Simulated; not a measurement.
**CaH (SMILES [CaH]): UHSE06/def2-TZVPP**

What is the electronic atomisation energy of CaH at UHSE06/def2-TZVPP? 

The calculation is run with an electronic-structure code.

39 further runs of the same task are left out: 39 set aside as unsound or not needed.

## (1) The molecule

CaH has 2 atoms, charge 0, and is taken as a doublet. SMILES: `[CaH]`. Geometry: relaxed at PBE0-D4/def2-TZVP.

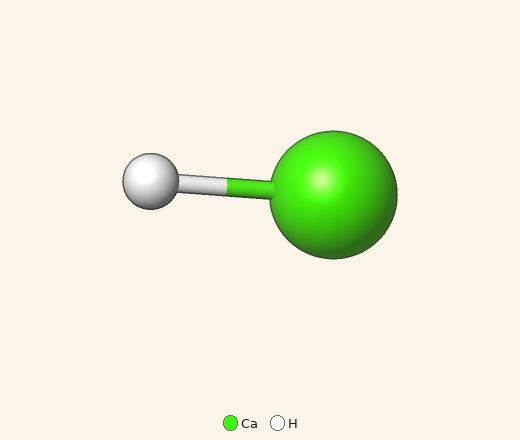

Viewed from a chosen angle; calcium green, hydrogen white.

## (2) A single-point energy at UHSE06/def2-TZVPP

Contents of run.yaml:

```yaml
crystal:
  periodic: [false, false, false]
  atoms:
    - {symbol: Ca, position_ang: [0.000000, 0.000000, 0.020040]}
    - {symbol: H, position_ang: [-0.000000, -0.000000, 2.009840]}
basis:
  gaussian: {orbitals: def2-TZVPP}
magnetization: {spin_polarized: true, initial_magnetization: 1}
hamiltonian: {xc: {name: HSE06}}
accuracy: high
output: {orbitals: {seedname: orbitals}}
```

The run is started by

```sh
$ dft run run.yaml --threads 1 --pin off --max-ram 3480MiB --events-out events.jsonl --progress --plain --runs-dir runs
```

Standard output:

```text
Warning: RAYON_NUM_THREADS=1 ignored (pool sized by the plan → 1); use --threads N
Functional definition: HSE06
  name "HSE06"
  parameter a = 0.25
  parameter omega = 0.11/bohr
  exchange = pbe_x - a*pbe_x_sr(omega) + a*exact_x_sr(omega)
  correlation = pbe_c
802 factors; integrals over basis functions are off by at most 3.7e-9 eV
89 factors; integrals over basis functions are off by at most 9.2e-10 eV
mean field evaluation 1: about -18446.6133 eV, gradient 1.0e1 eV
mean field evaluation 2: about -18446.5296 eV, gradient 1.0e1 eV
mean field evaluation 4: about -18447.6280 eV, gradient 4.1e-1 eV
mean field evaluation 8: about -18447.6375 eV, gradient 5.1e-2 eV
mean field evaluation 16: about -18447.6376 eV, gradient 1.3e-5 eV
mean field -18447.63757122 eV, -677.9381764844 hartree, gradient 5.9e-8 eV, S^2 0.751271; 0 other end points of the search recorded, 0 dependent functions left out
reference -18447.63757452 eV, -677.9381766057 hartree; 11, 10 occupied and 39, 40 virtual orbitals, 802 factors
Total energy: -18447.63757452 eV, -677.9381766057 hartree
```

Run time: 4.8 s. Hardware: 1 thread of Arm Neoverse V1, shared host; peak memory 0.16 GiB.

## (3) The Ca atom, same level

Contents of job.yaml:

```yaml
crystal:
  periodic: [false, false, false]
  atoms:
    - {symbol: Ca, position_ang: [0.000000, 0.000000, 0.000000]}
basis:
  gaussian:
    orbitals: def2-TZVPP
magnetization:
  spin_polarized: false
hamiltonian:
  xc: hse06
accuracy: high
```

Run the same way, it converges to -677.36771 Eh (log not shown).

## (4) The H atom at the same level

Contents of job.yaml:

```yaml
crystal:
  periodic: [false, false, false]
  atoms:
    - {symbol: H, position_ang: [0.000000, 0.000000, 0.000000]}
basis:
  gaussian:
    orbitals: def2-TZVPP
magnetization:
  spin_polarized: true
  initial_magnetization: 1
hamiltonian:
  xc: hse06
accuracy: high
```

Run the same way, it converges to -0.50075 Eh (log not shown).

## (5) Outcome

Level: UHSE06/def2-TZVPP.

| quantity | value |
| --- | --- |
| molecule: total energy | -677.93818 Eh |
| molecule: HOMO energy (highest over α and β) | -3.69 eV |
| molecule: LUMO energy (lowest over α and β) | -2.27 eV |
| molecule: ⟨S²⟩ | 0.751 |
| Ca atom: total energy | -677.36771 Eh |
| H atom: total energy | -0.50075 Eh |
| H atom: ⟨S²⟩ | 0.750 |
| electronic atomisation energy | 1.897 eV |

**Reading.** Taking the molecule apart into free atoms costs 1.90 eV (183 kJ/mol), before zero-point energy and without spin-orbit coupling.
